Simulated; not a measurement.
```yaml
atoms:
  - { symbol: C, position_ang: [0.0729, -2.3370, 0.9005] }
  - { symbol: C, position_ang: [-1.2483, -1.8991, 0.2735] }
  - { symbol: C, position_ang: [-0.5176, 1.1191, 0.2287] }
  - { symbol: O, position_ang: [-1.9257, -0.0047, 2.4048] }
  - { symbol: Si, position_ang: [-1.7806, -0.1549, 0.7404] }
  - { symbol: H, position_ang: [0.3263, -3.3786, 0.6477] }
  - { symbol: H, position_ang: [0.9105, -1.7068, 0.5617] }
  - { symbol: H, position_ang: [0.0369, -2.2599, 1.9986] }
  - { symbol: H, position_ang: [-2.0599, -2.5918, 0.5618] }
  - { symbol: H, position_ang: [-1.1991, -1.9547, -0.8293] }
  - { symbol: H, position_ang: [-3.1016, 0.1216, 0.0811] }
  - { symbol: H, position_ang: [0.4463, 0.9339, 0.7273] }
  - { symbol: H, position_ang: [-0.3530, 1.0944, -0.8599] }
  - { symbol: H, position_ang: [-0.8511, 2.1313, 0.5031] }
  - { symbol: H, position_ang: [-2.6019, -0.5450, 2.8224] }
```

Geometry: PBE0-D3(BJ)/def2-SVP.

Level of theory: isolated molecule in a Gaussian basis; Kohn-Sham density functional theory, functional PBE0.

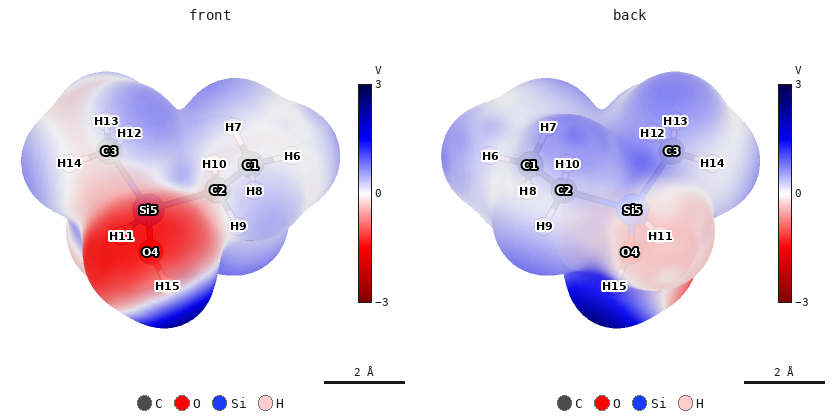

C3H10OSi. The molecular electrostatic potential painted on the density surface at 0.002 e/bohr³, seen from the front and from behind; red is negative and blue positive.

Q: Which sites attract a positive test charge, and which a negative one?

A: A positive charge is drawn to the negative regions and a negative charge to the positive ones. The most negative region (about −1.5 V) lies over O4, the most positive (about +2.4 V) over H15. O4 is a likely acceptor of a hydrogen bond.

Q: What dipole moment does the calculation give?

A: Its dipole moment is 1.18 D.

Cost: the run behind this (15 atoms in its input) took 13 s (wall time) on 2 threads of Intel Xeon at 2.5 GHz (Skylake/Cascade Lake). Command: `dft run input.yaml --threads 2 --pin off --max-ram 4350MiB --events-out events.jsonl --progress --plain --runs-dir runs`. The host was shared, and the program was a development build.
